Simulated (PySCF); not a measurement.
```xyz
14

C    -1.9320   -0.8474    0.3301
C    -1.4714    0.2395   -0.2578
C    -0.0797    0.3824   -0.8029
O     0.6692   -0.7993   -0.7572
Si    1.8751   -0.7366    0.3384
O     1.6514    0.8699    0.7155
C     0.6407    1.4269    0.0664
O     0.3261    2.5736    0.1651
H    -2.9332   -0.8952    0.7205
H    -1.3286   -1.7349    0.4226
H    -2.0635    1.1376   -0.3591
H    -0.1162    0.7443   -1.8378
H     1.5959   -1.4981    1.5423
H     3.1655   -0.8631   -0.3082
```

Geometry: GFN2-xTB.

These are results of PBE0/pcSseg-1, SCF density, gas phase, non-relativistic (PySCF 2.14.0), not measurements.

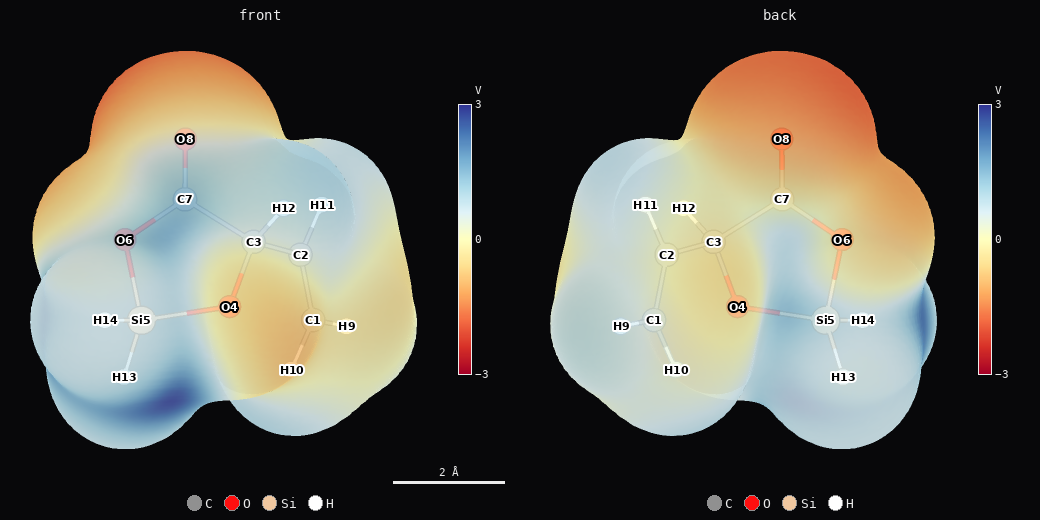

C4H6O3Si. The electrostatic potential painted on the density surface at 0.002 e/bohr³, seen from the front and from behind; the colour scale runs from red (negative) to blue (positive).

### Where is the surface potential most negative and most positive?

The most negative region (about −1.8 V) lies over O8, the most positive (about +2.6 V) over Si5. O8 is a likely acceptor of a hydrogen bond.

Time and hardware: the PBE0/pcSseg-1 NMR shielding run behind this (14 atoms in its input) took 50 s (wall time) on one thread of Arm Neoverse N1, with a peak memory of 0.78 GiB. The host was shared, so the time is rough.
